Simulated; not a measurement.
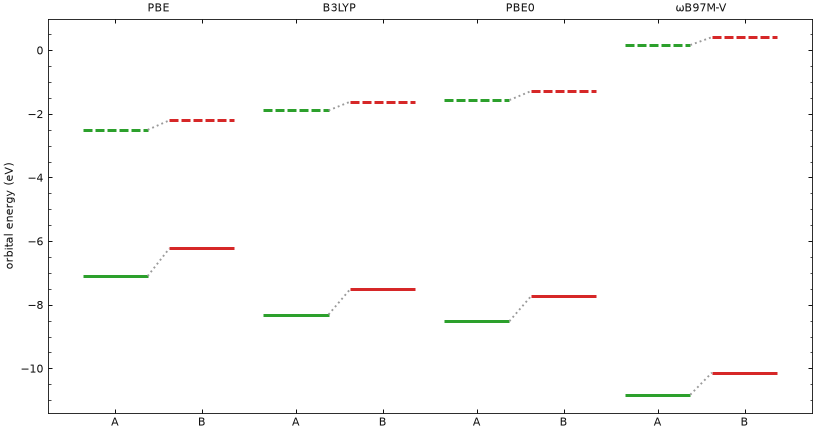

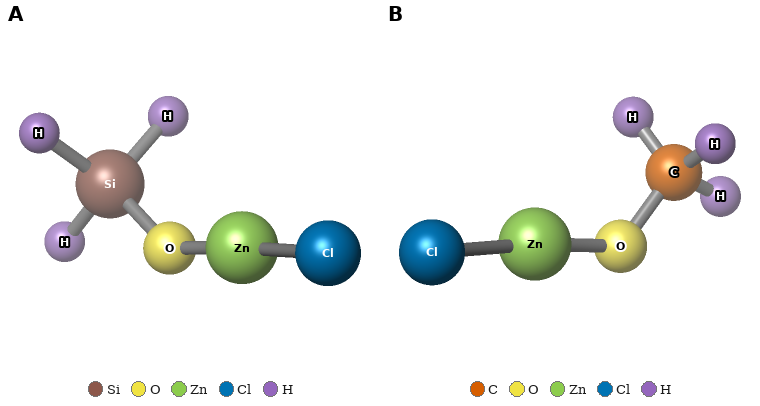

One change: A, ZnSiH₃OCl (SMILES [SiH3][O][Zn][Cl]), becomes B, CH₃ClOZn (SMILES C[O][Zn][Cl]). SiH₃ on O is replaced by CH₃. HOMO (solid) and LUMO (dashed) computed in def2-TZVPP at PBE0-D4/def2-TZVP geometries, both minima by their frequencies, gas phase. Empty levels above zero depend strongly on the basis.

Question: What does the change do to HOMO and LUMO?

Answer: PBE: the HOMO rises by 0.87 eV, the LUMO rises by 0.30 eV, and the separation goes from 4.60 to 4.02 eV. B3LYP: the HOMO rises by 0.80 eV, the LUMO rises by 0.27 eV, and the separation goes from 6.42 to 5.89 eV. PBE0: the HOMO rises by 0.79 eV, the LUMO rises by 0.28 eV, and the separation goes from 6.95 to 6.44 eV. ωB97M-V: the HOMO rises by 0.70 eV, the LUMO rises by 0.25 eV, and the separation goes from 10.99 to 10.54 eV.

Question: Do the functionals agree on the effect?

Answer: They agree on the direction for both levels; the HOMO shift lies between 0.70 and 0.87 eV and the LUMO shift between 0.25 and 0.30 eV, while the separations themselves differ by up to 6.5 eV between functionals.

Note: one conformer of each flexible molecule.
